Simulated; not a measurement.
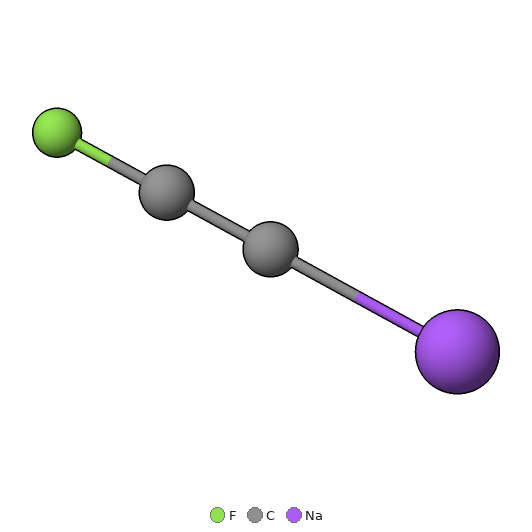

Computed geometry: PBE0-D4/def2-TZVP optimisation. No frequency run is at hand to confirm it as a minimum.

> What is the molecular formula?

C2FNa, 4 atoms: 2 carbon, 1 fluorine and 1 sodium.

> How many atoms are distinct by symmetry?

4: 1 F, 1 C, 1 C, 1 Na.

The parts below concern this one geometry. Atoms keep their numbers from picture to picture.

## Shape

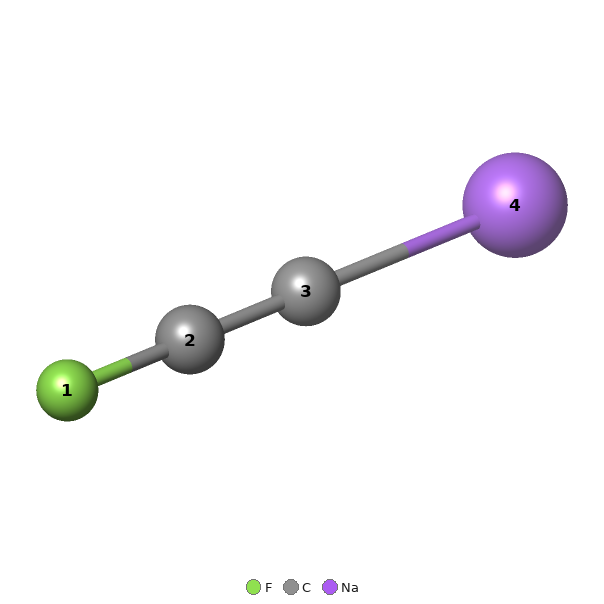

Numbered structure. No frequency run is at hand to confirm it as a minimum.

Which atoms are bonded, and how long are the bonds?

```csv
bond,length (Å)
F1–C2,1.291
C2–C3,1.221
C3–Na4,2.201
```

## Electronic properties

No frequency run is at hand to confirm it as a minimum. Method: RKS PBE0-D4/def2-TZVPP.

What does the calculation give?

- HOMO energy (Kohn–Sham orbital): −5.76 eV
- LUMO energy (Kohn–Sham orbital): −1.45 eV
- HOMO–LUMO gap: 4.32 eV

## Dipole moment

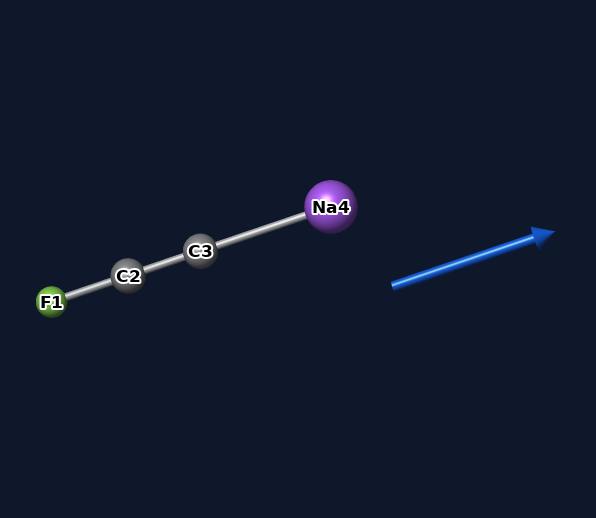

The arrow beside the molecule shows the direction of the dipole moment, from the negative to the positive end (its length means nothing). No frequency run is at hand to confirm it as a minimum. Level of theory: RKS PBE0-D4/def2-TZVP.

> How large is the dipole moment?

8.20 D; it points from the side of F1 to the side of Na4 (the outermost atoms at the two ends).

## Charges

The questions are on Mulliken charges. No frequency run is at hand to confirm it as a minimum. Level of theory: RKS PBE0-D4/def2-TZVP.

> Which atom carries the highest charge (most positive or least negative)?

Na4 (0.88 e).

> And the lowest?

C3 (−0.56 e).

List the Mulliken charges.

| atom | value (e) |
| --- | --- |
| F1 | −0.17 |
| C2 | −0.15 |
| C3 | −0.56 |
| Na4 | 0.88 |

Mulliken values depend strongly on the basis set and can even reverse the polarity of a bond.

Wall times with 4 atoms in the input: PBE0-D4/def2-TZVPP, 1.4 s; PBE0-D4/def2-TZVP, 9 s. They ran on 2 threads of Arm Neoverse V1. Launch command: `dft run in.yaml --threads 2 --pin off --events-out ev --progress --plain --max-ram 4352MiB`. The times give a sense of scale, and aren't a controlled comparison. The hosts were shared, so the times are rough. The program was a development build.
